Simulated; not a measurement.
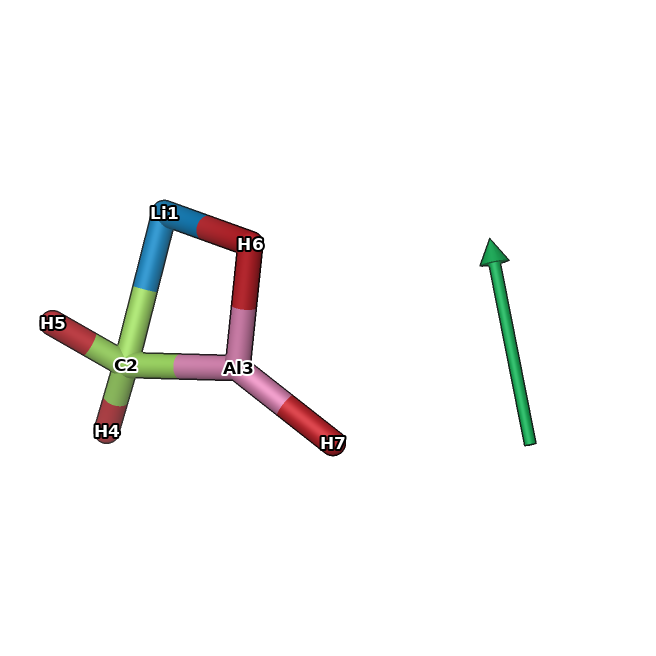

The arrow beside the molecule shows the direction of the dipole moment, from the negative to the positive end (its length means nothing). The geometry was computed by an optimisation with PBE0-D4/def2-TZVP. No frequency run is at hand to confirm it as a minimum. Method: RKS PBE0-D4/def2-TZVP.

Estimate the dipole moment.

4.33 D; it points from the side of H7 to the side of Li1 (the outermost atoms at the two ends).

Time and hardware: the PBE0-D4/def2-TZVP run behind this (7 atoms in its input) needed 13 s (wall time) on 2 threads of Arm Neoverse V1. The host was shared, and the program was a development build.
